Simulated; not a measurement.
**SnH2 (SMILES [H][Sn][H]): the electronic atomisation energy, rung by rung**

SnH2: 3 atoms, total charge 0, spin state singlet. As SMILES, `[H][Sn][H]`. Geometry: a GFN2-xTB relaxation, a rough one for these elements and not checked as a minimum.

```xyz
3

Sn    0.0052   -0.0089   -0.8701
H     1.2365   -0.0178    0.4428
H    -1.2416    0.0266    0.4273
```

Each level gives the electronic atomisation energy (eV). The values are calculated. Electronic energies at fixed atoms, without zero-point motion or spin-orbit coupling.

```tsv
level	kind	program	value (eV)	less FCI/STO-3G	CPU time (all runs)
PBE/STO-3G	GGA	unnamed code	8.53	+1.09	3.1 s
revPBE/STO-3G	GGA	unnamed code	8.42	+0.98	3.2 s
BHLYP/STO-3G	global hybrid	unnamed code	8.30	+0.86	2.5 s
PBE0/STO-3G	global hybrid	unnamed code	8.26	+0.82	2.6 s
wB97M-V/STO-3G	range-separated hybrid	unnamed code	8.91	+1.47	23 s
wB97X/STO-3G	range-separated hybrid	unnamed code	8.35	+0.91	11 s
MP2/STO-3G	perturbation theory	unnamed code	7.05	-0.39	0.69 s
CCSDT/STO-3G	coupled cluster or CI	unnamed code	7.43	-0.01	1.1 s
FCI/STO-3G	exact in the basis	unnamed code	7.44	0.00	0.96 s
```

FCI/STO-3G is exact within its basis and frozen core, so for wave-function methods in that basis the difference is their error; functionals converge differently with the basis, so for them it is only a difference. All-electron rows without a relativistic Hamiltonian named are non-relativistic. The values span 7.05 to 8.91 eV. All rows use very small basis sets, so even the best lies far from the true value. In the correlated wave-function rows the outer d shell of Sn is correlated, in sets not made for it. Times are those of the runs behind each value, whatever else they computed, on shared processors: orders of magnitude only.

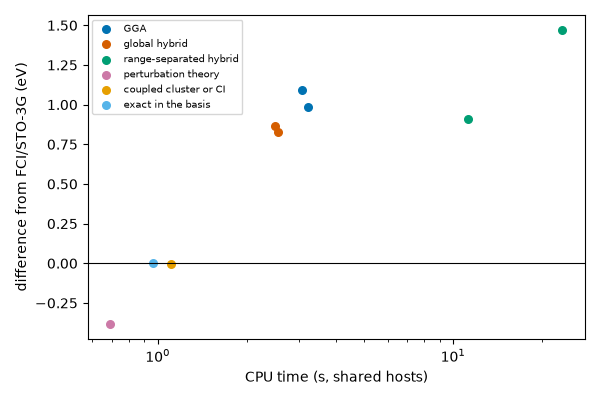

Difference from FCI/STO-3G against processor time, one point a level.

Hardware used for the timed runs behind this: one thread of Arm Neoverse V1. The hosts were shared with other jobs. The program was a development build.
